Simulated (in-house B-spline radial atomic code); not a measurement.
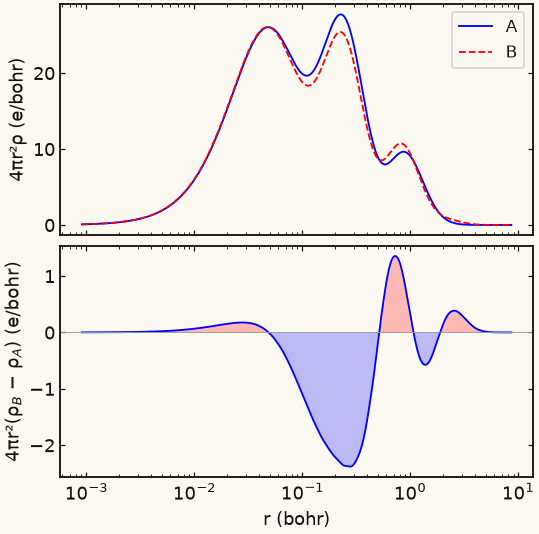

The titanium ion Ti³⁺ was computed in two configurations: [He] 2s2 2p5 3s2 3p5 3d2 4s1 (2p1/2: 1, 2p3/2: 4, 3p1/2: 2, 3p3/2: 3, 3d3/2: 0.8, 3d5/2: 1.2); [Ne] 3s1 3p6 3d2 (open shells shared over both j by 2j + 1). Theory: Dirac-Coulomb relativistic LDA (MacDonald-Vosko exchange, VWN5), spherical fractional occupations, Fermi nucleus, basis-set limit (computed with an in-house B-spline radial code).

The plot shows both radial densities and the radial density of run B less that of run A; on the logarithmic r axis, areas aren't charges.

Q: Which run is A and which is B? Where does the charge move?

Answer: A is [Ne] 3s1 3p6 3d2 (open shells shared over both j by 2j + 1); B is [He] 2s2 2p5 3s2 3p5 3d2 4s1 (2p1/2: 1, 2p3/2: 4, 3p1/2: 2, 3p3/2: 3, 3d3/2: 0.8, 3d5/2: 1.2). B holds 1.0 electrons more than A where the difference is positive (most at r = 0.72 bohr) and 1.0 electrons fewer where it is negative (most at r = 0.28 bohr), with no net change. The energy of B less that of A is 454.0 eV.

Time and hardware: of two timed runs behind this, the shorter needed 0.74 s of wall time and the longer 0.8 s, on one thread (processor not recorded).
